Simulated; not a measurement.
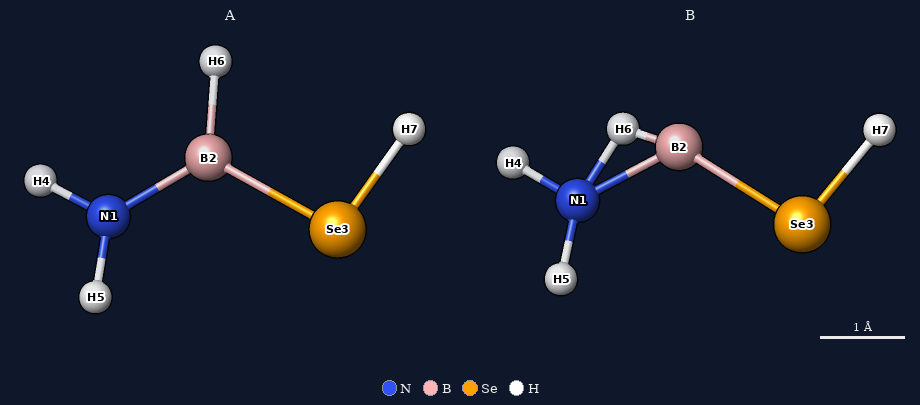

Two geometries of BNH4Se, drawn at one scale. One is the start of a relaxation, the other its converged end. Style: ball-and-stick. Shown from a free direction.

These are results of an electronic-structure code, RKS PBE-D4/def2-SVP, not measurements. (force threshold 0.03 eV/Å; at most 250 steps)

### Which of the two is the end point?

Structure A is the relaxed one. The atom that moves furthest after the best rigid fit is H6 (1.03 Å). Largest moves by element: H 1.03 Å, N 0.22 Å, B 0.18 Å, Se 0.08 Å. Among the contacts that change: N1–H6 1.020 → 2.266 Å, B2–H6 0.750 → 1.214 Å, Se3–H7 1.464 → 1.480 Å, N1–H5 1.006 → 1.021 Å. Bonds break, among them: N1–H6 (1.02 → 2.27 Å). Among the angles between lasting bonds that change: N1–B2–H6 45.8° → 120.0°, Se3–B2–H6 165.1° → 119.5°. After 9 accepted moves (10 points after the start) the energy has fallen by 11.724 eV. Largest force component: 33 eV/Å at the start, 0.019 eV/Å at the end. The line search rejected the trial step at point 8 of the run, counted from 0.

The run behind this (7 atoms in its input) took 12 s of wall time on 2 threads of AMD EPYC 7R32. The command was `dft run in.yaml --threads 2 --pin off --events-out ev --progress --plain --max-ram 4352MiB`. The host was shared, and the program was a development build.
